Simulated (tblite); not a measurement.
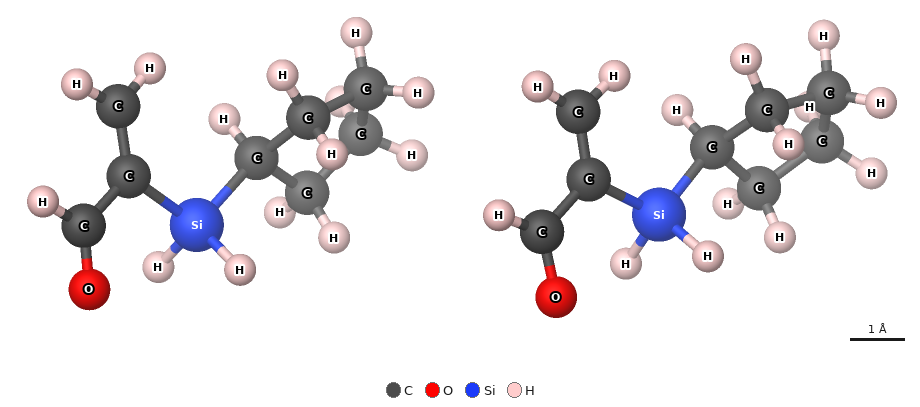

Two geometries of C$_{8}$H$_{14}$OSi, drawn at one scale. One is the start of a relaxation, the other its converged end. A ball-and-stick model, seen from a free direction.

All numbers below come from GFN2-xTB geometry optimisation, gas phase in tblite. 

**Which of the two is the end point?**

The left one is the relaxed one. The largest move after the best rigid fit is that of an H atom, 0.39 Å. By element the largest moves are H 0.39 Å, O 0.22 Å, C 0.22 Å, Si 0.20 Å. Some distances before and after: C–Si 1.821 → 1.898 Å, C–Si 1.839 → 1.902 Å, C–O 1.269 → 1.206 Å, C–C 1.293 → 1.332 Å. Among the angles between lasting bonds that change: Si–C–C 106.1° → 112.9°, C–C–Si 121.6° → 128.4°, C–C–O 116.9° → 122.8°. After 96 geometry steps the energy has fallen by 0.763 eV.

Time and hardware: the GFN2-xTB geometry optimisation behind this (24 atoms in its input) took 1.1 s of wall time on one thread of Intel Xeon Platinum 8488C, with a peak memory of 0.18 GiB. The host was shared, so the time is rough.
